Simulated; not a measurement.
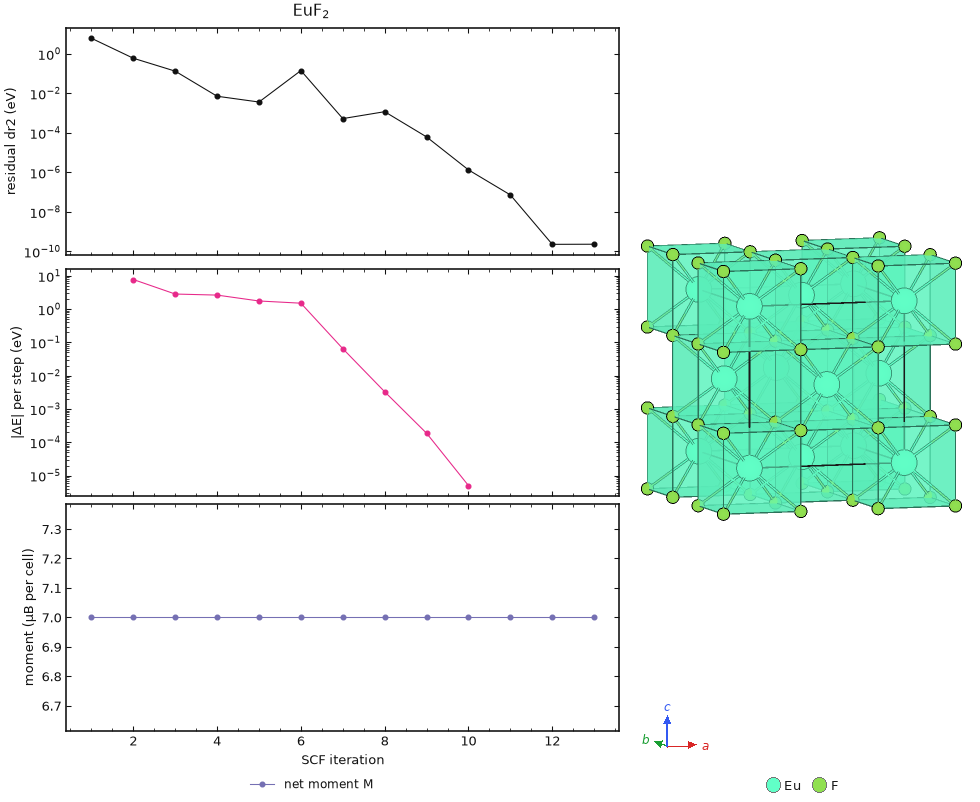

Beside the plot: the structure in its conventional cell.

The plot shows the SCF iterations of a calculation: density residual dr2, step-to-step change of the Harris–Foulkes energy, magnetic moments. Energy differences below 3 × 10⁻⁶ eV aren't drawn. dr2 is the charge part; the magnetisation has a residual of its own.

EuF$_{2}$ (Fm-3m, 3 atoms in the cell); the program, DFT PBE+U, scalar-relativistic, plane waves, PAW; cutoff 420 eV, 6×6×6 k-mesh, Gaussian smearing of 0.1 eV, collinear spins, U = 6 eV on Eu f.

How did this run end?

Answer. It converged, after 13 iterations. The residual falls unevenly and jumps up by a factor of two or more twice on the way down, most sharply at step 6 (by a factor of about 40). The program keeps the magnetisation out of the quasi-Newton mixer until iteration 4 and then restarts the mixer with it.

What happens to the magnetisation?

Answer. The net moment stays at 7.0 μB per cell.

Time and hardware: the PBE+U single point behind this (3 atoms in its input) took 0.62 s of wall time on 8 threads of AMD EPYC 9R45 (Zen 5), with a peak memory of 0.46 GiB. The host was shared, so the time is rough. The program was a development build.
